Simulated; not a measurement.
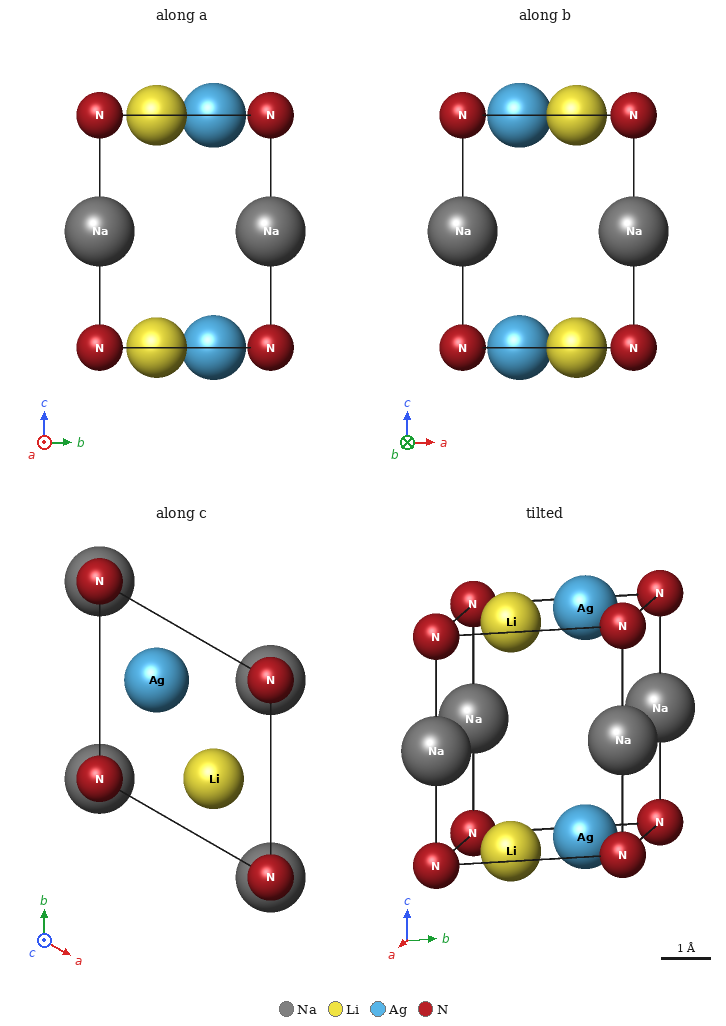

Spheres-only drawing of the structure, looking along the a axis, along the b axis, along the c axis and slightly off an axis. Thin lines show the conventional unit cell, with boundary atoms drawn in all their periodic places.

Lattice parameters: a = 4.0651 Å, b = 4.0651 Å, c = 4.7831 Å, α = 90.000°, β = 90.000°, γ = 120.000°.

**Convert the drawing into a CIF in P1 with every atom of the cell.**

```cif
data_structure
_symmetry_space_group_name_H-M 'P 1'
_symmetry_Int_Tables_number 1
_cell_length_a 4.0651
_cell_length_b 4.0651
_cell_length_c 4.7831
_cell_angle_alpha 90.000
_cell_angle_beta 90.000
_cell_angle_gamma 120.000
_cell_volume 68.45
loop_
_atom_site_label
_atom_site_type_symbol
_atom_site_fract_x
_atom_site_fract_y
_atom_site_fract_z
_atom_site_occupancy
Na1 Na 0.0000 0.0000 0.5000 1
Li1 Li 0.6667 0.3333 0.0000 1
Ag1 Ag 0.3333 0.6667 0.0000 1
N1 N 0.0000 0.0000 0.0000 1
```

Origin of the cell: a structure type filled with these elements by a generator (whether the compound takes this form wasn't checked). Earlier steps of the study may have refined or changed the cell and positions. It went into a calculation with the program.

Run time: the run behind this (4 atoms in its input, 2 SCF iterations) took 5.8 s on one thread (processor not recorded). The program was a development build.
